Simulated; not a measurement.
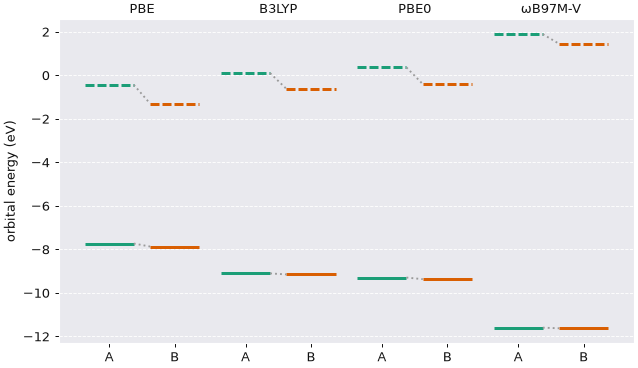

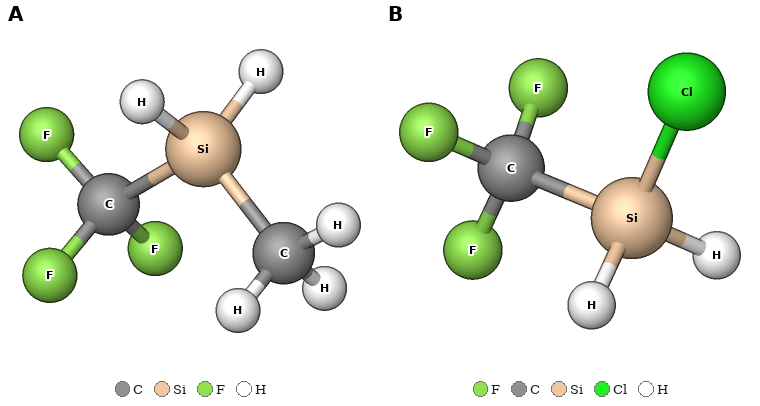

One change: A, C₂H₅F₃Si (SMILES C[SiH2]C(F)(F)F), becomes B, CH₂ClF₃Si (SMILES FC(F)(F)[SiH2]Cl). CH₃ on Si is replaced by Cl. HOMO (solid) and LUMO (dashed) computed in def2-TZVPP at PBE0-D4/def2-TZVP geometries, both minima by their frequencies, gas phase. Empty levels above zero depend strongly on the basis.

What does the change do to HOMO and LUMO?

Answer. PBE: the HOMO falls by 0.14 eV, the LUMO falls by 0.86 eV, and the separation goes from 7.29 to 6.57 eV. B3LYP: the HOMO falls by 0.05 eV, the LUMO falls by 0.73 eV, and the separation goes from 9.20 to 8.53 eV. PBE0: the HOMO falls by 0.07 eV, the LUMO falls by 0.77 eV, and the separation goes from 9.66 to 8.96 eV. ωB97M-V: the HOMO falls by 0.03 eV, the LUMO falls by 0.45 eV, and the separation goes from 13.49 to 13.07 eV.

Do the functionals agree on the effect?

Answer. They agree on the direction for both levels; the HOMO shift lies between −0.14 and −0.03 eV and the LUMO shift between −0.86 and −0.45 eV, while the separations themselves differ by up to 6.5 eV between functionals.
